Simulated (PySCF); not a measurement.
# P2H4 (SMILES PP) at 6 levels

Aim: a comparison of 6 runs (HF/STO-3G, HF/3-21G, B3LYP/6-31G*, B2PLYP/aug-cc-pVDZ, wB97M-V/aug-cc-pVDZ, SCS-MP2/aug-cc-pVDZ) of P2H4. The job is set up through a Python script.

Program for the calculation: PySCF 2.14.0.

1 further run of the same task is left out (set aside as unsound or not needed).

### Step 1. The system as given

The species is P2H4 (6 atoms), meant as a singlet with charge 0. SMILES: `PP`. One bond was lengthened or shortened from a relaxed shape.

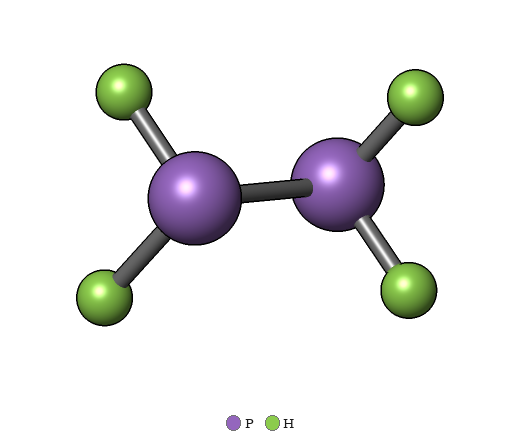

The structure, seen from a chosen angle (phosphorus purple, hydrogen green).

### Step 2. A single-point energy at HF/STO-3G (run 1)

calc.py reads:

```python
from pyscf import gto

mol = gto.M(
    atom='''
P      0.955585    -1.884410     0.131493
P     -0.424482     2.080046     0.434605
H     -0.673548    -2.777873     2.072808
H     -1.081112    -2.632200    -2.069061
H      1.215801     2.978611    -1.494805
H      1.335987     2.723498     2.360047
''',
    max_memory=1860,
    verbose=3,
    spin=0,
    unit='bohr',
    basis='sto-3g',
)

hf = mol.RHF()
hf.conv_tol = 1e-10
hf.kernel()
if not hf.converged:
    hf = hf.newton().run(hf.mo_coeff, hf.mo_occ)

energy = hf.e_tot
print(f'total energy: {energy:.8f} hartree')
```

Command:

```
$ OMP_NUM_THREADS=1 python calc.py
```

Output:

```text
converged SCF energy = -676.10858354293
total energy: -676.10858354 hartree
```

It took 0.62 s on 1 thread of Arm Neoverse V2, shared host; peak memory 0.12 GiB.

### Step 3. The energy at HF/3-21G (run 2)

input.py reads:

```python
from pyscf import gto, scf

mol = gto.M(
    atom='''
P      0.955585    -1.884410     0.131493
P     -0.424482     2.080046     0.434605
H     -0.673548    -2.777873     2.072808
H     -1.081112    -2.632200    -2.069061
H      1.215801     2.978611    -1.494805
H      1.335987     2.723498     2.360047
''',
    basis='3-21g',
    charge=0,
    max_memory=1860,
    verbose=3,
    unit='bohr',
)

hf = scf.RHF(mol)
hf.conv_tol = 1e-10
hf.kernel()
if not hf.converged:
    hf = hf.newton().run(hf.mo_coeff, hf.mo_occ)

energy = hf.e_tot
print('E = %.10f Eh' % energy)
```

Command:

```
$ OMP_NUM_THREADS=1 python input.py
```

Output:

```text
converged SCF energy = -680.257998525291
E = -680.2579985253 Eh
```

Wall time 0.54 s (1 thread of Arm Neoverse V2, shared host); peak memory 0.1 GiB.

Run 3 isn't shown in full; the table further down has it.

### Step 4. A single-point energy at B2PLYP/aug-cc-pVDZ (run 4)

input.py reads:

```python
from pyscf import gto, dft, mp

mol = gto.M(
    atom='''
P    0.505674  -0.997187   0.069583
P   -0.224626   1.100713   0.229983
H   -0.356426  -1.469987   1.096883
H   -0.572100  -1.392900  -1.094900
H    0.643374   1.576213  -0.791017
H    0.706974   1.441213   1.248883
''',
    verbose=4,
    basis='aug-cc-pvdz',
    charge=0,
    spin=0,
    max_memory=1860,
)

mf = dft.RKS(mol)
mf.xc = '0.53*HF + 0.47*B88, 0.73*LYP'
mf.grids.level = 5
mf.conv_tol = 1e-10
mf.kernel()
if not mf.converged:
    mf = mf.newton().run(mf.mo_coeff, mf.mo_occ)

pt = mp.MP2(mf, frozen=10).run()
e_final = mf.e_tot + 0.27 * pt.e_corr
print('PT2 part  %.8f' % (0.27 * pt.e_corr))
print('Final energy', e_final)
```

Command:

```
$ OMP_NUM_THREADS=1 python input.py
```

Output:

```text
PySCF version 2.14.0

[... 76 lines left out ...]
converged SCF energy = -684.723298801862
[... 1 line left out ...]
******** <class 'pyscf.mp.mp2.RMP2'> ********
nocc = 7, nmo = 80
frozen orbitals 10
E(RMP2) = -685.061263322638  E_corr = -0.337964520776008
E(SCS-RMP2) = -685.069214334096  E_corr = -0.345915532234408
E_corr(same-spin) = -0.06881756849631
E_corr(oppo-spin) = -0.269146952279698
PT2 part  -0.09125042
Final energy -684.8145492224713
```

It took 12 s on 1 thread of Arm Neoverse V2, shared host; peak memory 0.44 GiB.

Run 5 isn't shown in full; the table further down has it.

### Step 5. A single-point energy at SCS-MP2/aug-cc-pVDZ (run 6)

job.py reads:

```python
from pyscf import gto, mp

mol = gto.M(
    atom='''
P      0.505674    -0.997187     0.069583
P     -0.224626     1.100713     0.229983
H     -0.356426    -1.469987     1.096883
H     -0.572100    -1.392900    -1.094900
H      0.643374     1.576213    -0.791017
H      0.706974     1.441213     1.248883
''',
    verbose=3,
    max_memory=1860,
    basis='aug-cc-pvdz',
    charge=0,
)

mf = mol.RHF()
mf.conv_tol = 1e-10
mf.kernel()
if not mf.converged:
    mf = mf.newton().run(mf.mo_coeff, mf.mo_occ)

pt = mp.MP2(mf, frozen=10).run()
energy = mf.e_tot + 1.2 * pt.e_corr_os + pt.e_corr_ss / 3
print('Final energy', energy)
```

Command:

```
$ OMP_NUM_THREADS=1 python job.py
```

Output:

```text
converged SCF energy = -683.782728137585
E(RMP2) = -684.050224115281  E_corr = -0.267495977696106
E(SCS-RMP2) = -684.057703130027  E_corr = -0.274974992441783
Final energy -684.0577031300269
```

It took 1.6 s on 1 thread of Arm Neoverse V2, shared host; peak memory 0.2 GiB.

### Step 6. Overview of the runs

```
run                               level  integration grid  frozen core orbitals  energy (Eh)  dipole moment (D) of the reference  HOMO energy (eV)  LUMO energy (eV)  wall time
  1                           HF/STO-3G                 –                     –  -676.108584                                0.26             -6.53              9.55     0.62 s
  2                            HF/3-21G                 –                     –  -680.257999                                0.28             -9.41              3.16     0.54 s
  3  B3LYP/6-31G* (spherical functions)                 5                     –  -685.077728                                0.32             -6.65             -0.28      5.4 s
  4                  B2PLYP/aug-cc-pVDZ                 5                    10  -684.814549                                0.27             -7.80              0.06       12 s
  5                 wB97M-V/aug-cc-pVDZ                 5                     –  -685.027503                                0.25             -8.98              0.27       50 s
  6                 SCS-MP2/aug-cc-pVDZ                 –                    10  -684.057703                                0.30             -9.32              0.94      1.6 s
```

### Step 7. What came out

```
                                           quantity          value
                                run 6: total energy  -684.05770 Eh
        run 6: dipole moment (Hartree–Fock density)         0.30 D
         run 6: HOMO energy (Hartree–Fock orbitals)       -9.32 eV
         run 6: LUMO energy (Hartree–Fock orbitals)        0.94 eV
       run 6: HOMO–LUMO gap (Hartree–Fock orbitals)       10.26 eV
run 6: correlation energy (10 core orbitals frozen)     -275.0 mEh
```

What this shows: Over runs 1, 2, 3, 4, 5 the dipole moment (its size) runs from 0.25 D (wB97M-V/aug-cc-pVDZ) to 0.32 D (B3LYP/6-31G*). The two ends differ in method and basis. Over runs 1, 2, 3, 4, 5 the HOMO–LUMO gap runs from 6.37 eV (B3LYP/6-31G*) to 16.07 eV (HF/STO-3G). Totals of different functionals can't be ranked against each other. In run 1 the basis is minimal, so the values are rough. All runs together took 70 s, the longest 50 s.
